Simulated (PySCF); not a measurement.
# Run report: SiNH3Cl2, excited-state calculation

The run: excited-state calculation of SiNH3Cl2. Method and program: CIS/cc-pV(T+d)Z, RHF (PySCF 2.14.0).

The geometry comes from this level: PBE0-D4/def2-TZVP.

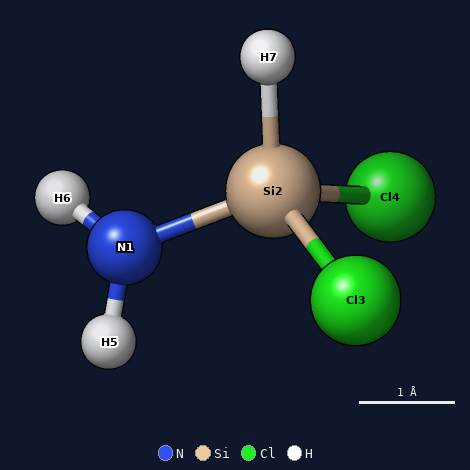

*The structure as given in the input (ball-and-stick view, seen at a tilt; atoms are numbered from 1 in the order of the input).*

Bond lengths as drawn: Cl–Si 2.04 to 2.06 Å, H–N 1.01 Å, H–Si 1.47 Å and N–Si 1.69 Å.

### Input file (run.py)
```python
from pyscf import gto, scf, tdscf

mol = gto.M(
    atom='''
N     -0.097888     2.077943    -0.125289
Si     0.418952    -1.076199    -0.065762
Cl     1.286903    -2.040148     3.566291
Cl    -2.613491    -3.261100    -1.124765
H     -1.116828     2.919438     1.245141
H     -0.261160     2.987468    -1.790516
H      2.499352    -1.735902    -1.791082
''',
    unit='bohr',
    verbose=3,
    max_memory=1860,
    basis='cc-pv(t+d)z',
    spin=0,
)

hf = scf.RHF(mol)
hf.conv_tol = 1e-10
hf.kernel()
if not hf.converged:
    hf = hf.newton().run(hf.mo_coeff, hf.mo_occ)

e_final = hf.e_tot
print('Final energy', e_final)

td = hf.TDA()
td.nstates = 3
td.kernel()
td.analyze()
roots = td.e * 27.211386
osc = td.oscillator_strength()
print('state   eV      nm      f')
for i, (w, f) in enumerate(zip(roots, osc), 1):
    print('%3d %9.4f %8.1f %9.5f' % (i, w, 1239.842 / w, f))
```

Run on 1 thread of Intel Xeon @ 2.50GHz (Skylake/Cascade Lake), 189 GiB of memory available, shared host.

Launched with:
```bash
OMP_NUM_THREADS=1 python run.py
```

### Output
```
converged SCF energy = -1264.35947516217
Final energy -1264.3594751621717
Excitation energies (eV)
[8.40384281 9.52596726 9.80416722]

** Singlet excitation energies and oscillator strengths **
state   eV      nm      f
  1    8.4038    147.5   0.04187
  2    9.5260    130.2   0.00306
  3    9.8042    126.5   0.01450
```

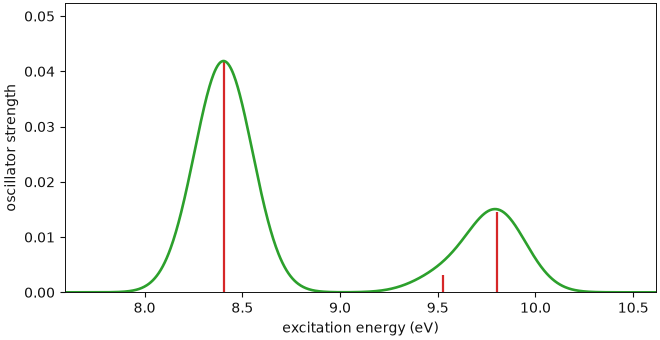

*Computed excitations as sticks (degenerate states added up, dark ones marked on the axis), with a Gaussian envelope of 0.35 eV full width at half maximum, scaled to the tallest.*

Of the 3 states the lowest lies at 8.40 eV (f = 0.042); the strongest line is at 8.40 eV, or 148 nm (f = 0.042).

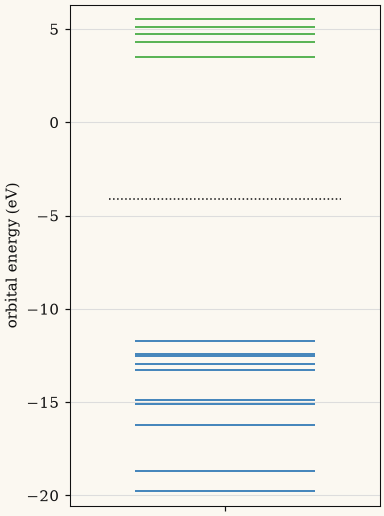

*Orbital energies near the frontier (SCF reference); the dotted line parts filled from empty levels, and levels within 0.02 eV of each other stand side by side.*

Highest filled −11.74 eV, lowest empty 3.50 eV, 15.24 eV apart.

### Results in brief

```json
{"quantity": "outcome", "value": "converged"}
{"quantity": "total energy", "value": "−1264.359475 hartree"}
{"quantity": "basis functions", "value": "189"}
{"quantity": "HOMO of the SCF reference", "value": "−11.74 eV"}
{"quantity": "LUMO of the SCF reference", "value": "3.50 eV"}
{"quantity": "lowest excitation", "value": "8.40 eV"}
{"quantity": "wall time", "value": "15 min"}
{"quantity": "peak memory", "value": "1.4 GiB"}
```
